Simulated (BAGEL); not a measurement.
# CH4BFOS (SMILES CSB(O)F): HF/6-31G(d) (density fitting with qzvpp-jkfit, spherical functions)

Aim: the vertical singlet–triplet gap of CH4BFOS at HF/6-31G* (density fitting with qzvpp-jkfit, spherical functions), from 2 runs. 

The results are computed with BAGEL 1.2.2.

1 further run of the same task is left out (set aside as unsound or not needed).

### Step 1. The structure to begin with

The species is CH4BFOS (9 atoms), meant as a singlet with charge 0. As SMILES, `CSB(O)F`. The coordinates come from a PBE0-D4/def2-TZVP relaxation. This is one conformer, not always the lowest.

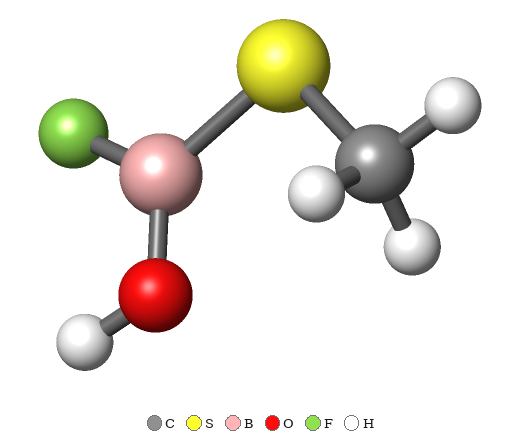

The structure, seen from a chosen angle (carbon grey, sulfur yellow, boron pink, oxygen red, fluorine green, hydrogen white).

### Step 2. A single-point energy at HF/6-31G(d) (density fitting with qzvpp-jkfit, spherical functions)

input.json

```json
{ "bagel" : [

{
  "title" : "molecule",
  "basis" : "6-31gs.json",
  "df_basis" : "qzvpp-jkfit",
  "angstrom" : true,
  "geometry" : [
    { "atom" : "C", "xyz" : [    1.160300,   -0.244100,    0.939700 ] },
    { "atom" : "S", "xyz" : [    1.023700,    0.764300,   -0.557200 ] },
    { "atom" : "B", "xyz" : [   -0.686600,    0.459700,   -1.024200 ] },
    { "atom" : "O", "xyz" : [   -1.494400,   -0.351900,   -0.301500 ] },
    { "atom" : "F", "xyz" : [   -1.151300,    1.063600,   -2.121800 ] },
    { "atom" : "H", "xyz" : [    2.181200,   -0.129700,    1.301700 ] },
    { "atom" : "H", "xyz" : [    0.464800,    0.101600,    1.701800 ] },
    { "atom" : "H", "xyz" : [    0.970200,   -1.292100,    0.716900 ] },
    { "atom" : "H", "xyz" : [   -2.379400,   -0.417800,   -0.672600 ] }
  ]
},
{
  "title" : "hf"
},
{
  "title" : "print",
  "file" : "orbitals.molden",
  "orbitals" : true
}

]}
```

The basis set 6-31G* is read from a file made from the Basis Set Exchange's data (not shown).

The run is started by

```bash
$ BAGEL_NUM_THREADS=1 BAGEL input.json > input.out
```

What it wrote:

```text
* using 1 threads per process

  ===============================================================
  ===============================================================

  *** Geometry ***

  { "atom" : "C", "xyz" : [      2.192649,     -0.461282,      1.775776 ] },
  { "atom" : "S", "xyz" : [      1.934513,      1.444318,     -1.052955 ] },
  { "atom" : "B", "xyz" : [     -1.297486,      0.868707,     -1.935457 ] },
  { "atom" : "O", "xyz" : [     -2.824007,     -0.664995,     -0.569752 ] },
  { "atom" : "F", "xyz" : [     -2.175642,      2.009913,     -4.009621 ] },
  { "atom" : "H", "xyz" : [      4.121871,     -0.245097,      2.459856 ] },
  { "atom" : "H", "xyz" : [      0.878345,      0.191996,      3.215936 ] },
  { "atom" : "H", "xyz" : [      1.833412,     -2.441715,      1.354745 ] },
  { "atom" : "H", "xyz" : [     -4.496414,     -0.789528,     -1.271030 ] },

  Number of auxiliary basis functions:      504

  Since a DF basis is specified, we compute 2- and 3-index integrals:
    o Being stored without compression. Storage requirement is 0.027 GB

  Number of basis functions:       82
  Number of electrons      :       48

    * METHOD: MOLECULE                             0.42

  *** RHF ***

  === Nuclear Repulsion ===
   216.8080572302

      * DIIS with orbital gradients will be used.

  === RHF iteration (6-31gs.json) ===
      0       -636.61531644          0.02067824           0.11
      1       -636.77020233          0.01214579           0.08
      2       -636.83286950          0.00143162           0.08
      3       -636.83435854          0.00024068           0.09
      4       -636.83440118          0.00008205           0.08
      5       -636.83440670          0.00002823           0.08
      6       -636.83440734          0.00000975           0.08
      7       -636.83440744          0.00000246           0.08
      8       -636.83440745          0.00000104           0.08
      9       -636.83440745          0.00000042           0.09
     10       -636.83440745          0.00000011           0.11
     11       -636.83440745          0.00000005           0.08
     12       -636.83440745          0.00000002           0.08
     13       -636.83440745          0.00000001           0.08
    * SCF iteration converged.

    * Permanent dipole moment:
           (    0.590488,     0.535895,    -0.447755) a.u.

    * METHOD: HF                                   1.49

    * METHOD: PRINT                                0.01

  ===============================================================
```

It took 2.2 s on 1 thread of Intel Xeon Platinum 8259CL at 2.50GHz (Skylake/Cascade Lake), shared host; peak memory 0.12 GiB.

### Step 3. The triplet

input.json

```json
{ "bagel" : [

{
  "title" : "molecule",
  "basis" : "6-31gs.json",
  "df_basis" : "qzvpp-jkfit",
  "angstrom" : true,
  "geometry" : [
    { "atom" : "C", "xyz" : [       1.160300,      -0.244100,       0.939700 ] },
    { "atom" : "S", "xyz" : [       1.023700,       0.764300,      -0.557200 ] },
    { "atom" : "B", "xyz" : [      -0.686600,       0.459700,      -1.024200 ] },
    { "atom" : "O", "xyz" : [      -1.494400,      -0.351900,      -0.301500 ] },
    { "atom" : "F", "xyz" : [      -1.151300,       1.063600,      -2.121800 ] },
    { "atom" : "H", "xyz" : [       2.181200,      -0.129700,       1.301700 ] },
    { "atom" : "H", "xyz" : [       0.464800,       0.101600,       1.701800 ] },
    { "atom" : "H", "xyz" : [       0.970200,      -1.292100,       0.716900 ] },
    { "atom" : "H", "xyz" : [      -2.379400,      -0.417800,      -0.672600 ] }
  ]
},

{ "title" : "uhf", "nopen" : 2 },

{ "title" : "print", "file" : "orbitals.molden", "orbitals" : true }

]}
```

The basis set 6-31G* is read from a file made from the Basis Set Exchange's data (not shown).

The run is started by

```bash
$ BAGEL_NUM_THREADS=1 BAGEL input.json > input.out
```

What it wrote:

```text
* using 1 threads per process

  ===============================================================
  ===============================================================

  *** Geometry ***

  { "atom" : "C", "xyz" : [      2.192649,     -0.461282,      1.775776 ] },
  { "atom" : "S", "xyz" : [      1.934513,      1.444318,     -1.052955 ] },
  { "atom" : "B", "xyz" : [     -1.297486,      0.868707,     -1.935457 ] },
  { "atom" : "O", "xyz" : [     -2.824007,     -0.664995,     -0.569752 ] },
  { "atom" : "F", "xyz" : [     -2.175642,      2.009913,     -4.009621 ] },
  { "atom" : "H", "xyz" : [      4.121871,     -0.245097,      2.459856 ] },
  { "atom" : "H", "xyz" : [      0.878345,      0.191996,      3.215936 ] },
  { "atom" : "H", "xyz" : [      1.833412,     -2.441715,      1.354745 ] },
  { "atom" : "H", "xyz" : [     -4.496414,     -0.789528,     -1.271030 ] },

  Number of auxiliary basis functions:      504

  Since a DF basis is specified, we compute 2- and 3-index integrals:
    o Being stored without compression. Storage requirement is 0.027 GB

  Number of basis functions:       82
  Number of electrons      :       48

    * METHOD: MOLECULE                             0.40

  *** Open-shell HF ***

  === Nuclear Repulsion ===
   216.8080572302

      * DIIS with orbital gradients will be used.

  === UHF iteration (6-31gs.json) ===
      0       -636.32705234          0.04310418           0.19
      1       -636.51597596          0.02728364           0.17
      2       -636.57552830          0.01643247           0.18
      3       -636.60696530          0.00139116           0.17
      4       -636.60891943          0.00054605           0.18
      5       -636.60924603          0.00025586           0.17
      6       -636.60943319          0.00011496           0.20
      7       -636.60947775          0.00007435           0.20
      8       -636.60950570          0.00004579           0.18
      9       -636.60951737          0.00001734           0.18
     10       -636.60951870          0.00001074           0.17
     11       -636.60951917          0.00000468           0.18
     12       -636.60951926          0.00000178           0.17
     13       -636.60951927          0.00000086           0.18
     14       -636.60951927          0.00000038           0.18
     15       -636.60951927          0.00000014           0.18
     16       -636.60951927          0.00000007           0.17
     17       -636.60951927          0.00000004           0.17
     18       -636.60951927          0.00000003           0.17
     19       -636.60951927          0.00000002           0.17
     20       -636.60951927          0.00000001           0.17
     21       -636.60951927          0.00000001           0.18
    * SCF iteration converged.

    * S^2 (UHF) is 2.0199

    * Permanent dipole moment:
           (    0.870539,     0.355563,    -0.046410) a.u.

    * METHOD: UHF                                  4.18

    * METHOD: PRINT                                0.01

  ===============================================================
```

Run time: 5.1 s. Hardware: 1 thread of Intel Xeon Platinum 8259CL at 2.50GHz (Skylake/Cascade Lake), shared host; peak memory 0.12 GiB.

### Step 4. Summary of results

Level: HF/6-31G* (density fitting with qzvpp-jkfit, spherical functions).

| quantity | value |
| --- | --- |
| singlet: total energy | -636.83441 Eh |
| singlet: dipole moment | 2.32 D |
| singlet: HOMO energy | -9.95 eV |
| singlet: LUMO energy | 5.07 eV |
| singlet: HOMO–LUMO gap | 15.02 eV |
| triplet: total energy | -636.60952 Eh |
| triplet: dipole moment | 2.39 D |
| triplet: ⟨S²⟩ | 2.020 |
| vertical energy of the triplet above the singlet | 6.120 eV |

**Reading.** At this shape the triplet lies 6.12 eV (590 kJ/mol) above the singlet.
